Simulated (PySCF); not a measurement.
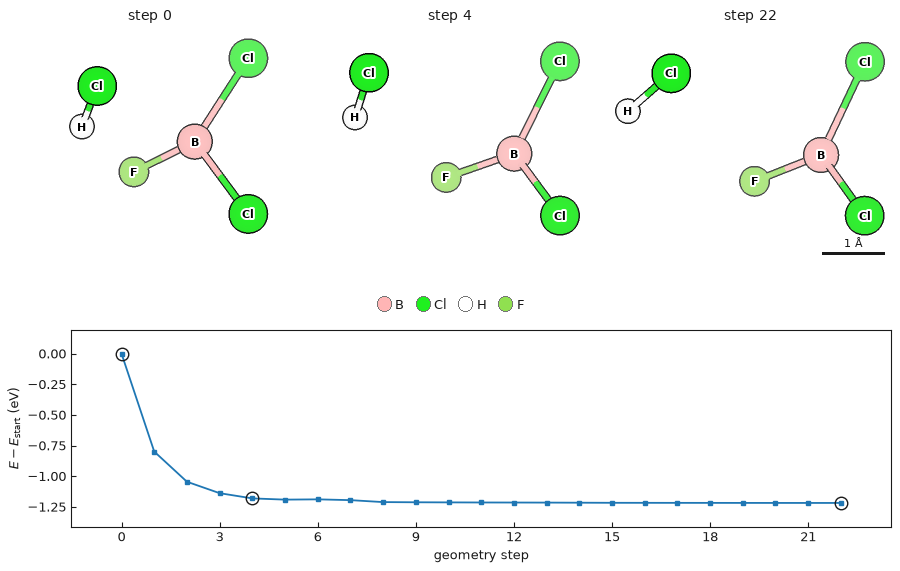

Frames of a relaxation of BHCl$_{3}$F (started from a transition state, displaced along its imaginary mode), marked on the history of the run. Style: ball-and-stick. Shown at a tilt.

Theory: RKS PBE0-D4/def2-TZVP, density fitting (PySCF). 

**Describe the path.**

Over 22 geometry steps the energy falls by 1.218 eV. The H atom moves most after the best rigid fit: 0.98 Å. Largest moves by element: H 0.98 Å, B 0.57 Å, Cl 0.55 Å, F 0.43 Å. Some distances before and after: B–Cl 2.237 → 3.361 Å, Cl–H 1.180 → 1.280 Å, B–Cl 1.770 → 1.738 Å, B–F 1.309 → 1.314 Å. Among the angles between lasting bonds that change: Cl–B–F 115.3° → 119.1°. From step 0 to 4: a Cl atom moves most (0.59 Å), energy −1.181 eV. From step 4 to 22: the H atom moves most (0.48 Å), energy −0.037 eV.

```tsv
step	E − E(0), eV
0	0.0000
1	-0.7990
2	-1.0450
3	-1.1385
4	-1.1810
5	-1.1911
6	-1.1888
7	-1.1953
8	-1.2112
9	-1.2127
10	-1.2136
11	-1.2144
12	-1.2148
13	-1.2153
14	-1.2162
15	-1.2171
16	-1.2173
17	-1.2175
18	-1.2177
19	-1.2179
20	-1.2180
21	-1.2181
22	-1.2182
```

Timing: the PBE0-D4/def2-TZVP run behind this (6 atoms in its input) took 3.7 min of wall time on 4 threads of Arm Neoverse V2. The host was shared, so the time is rough.
